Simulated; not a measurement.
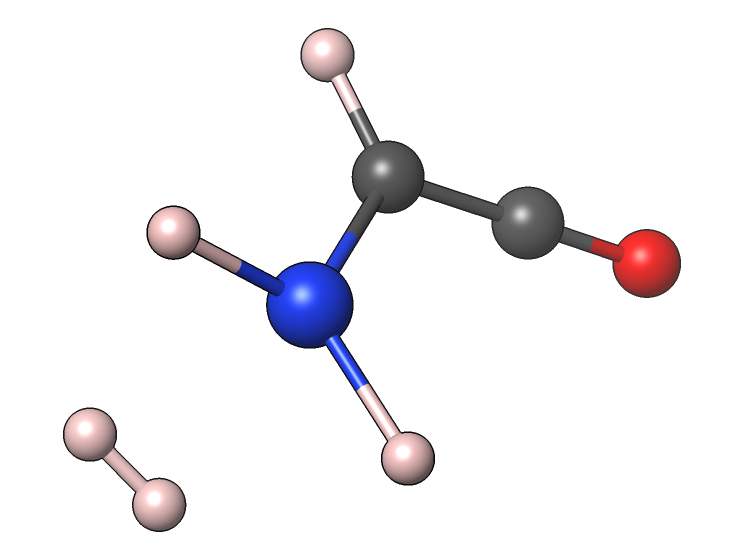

Simulated data, not a measurement (program: the program).

The picture shows a molecular structure as a ball-and-stick model. Colours: oxygen red, carbon dark grey, silicon blue, hydrogen pink.

The species has charge +1 and is a spin singlet.

Count the atoms of each element.

C₂H₅OSi⁺, 9 atoms: 2 carbon, 5 hydrogen, 1 oxygen and 1 silicon. Judged by distances it falls into 2 fragments: C2H3OSi, H2.

How many bonds of each kind are drawn?

2 Si–H, 1 C–O, 1 C–H, 1 C–C, 1 H–H, 1 C–Si. Sticks follow a distance rule.

Which point group does it belong to?

C1.

Timing: the PBE0-D4/def2-TZVP run behind this (9 atoms in its input) took 46 s (wall time) on 2 threads of Arm Neoverse V1. The host was shared with other jobs. The program was a development build.
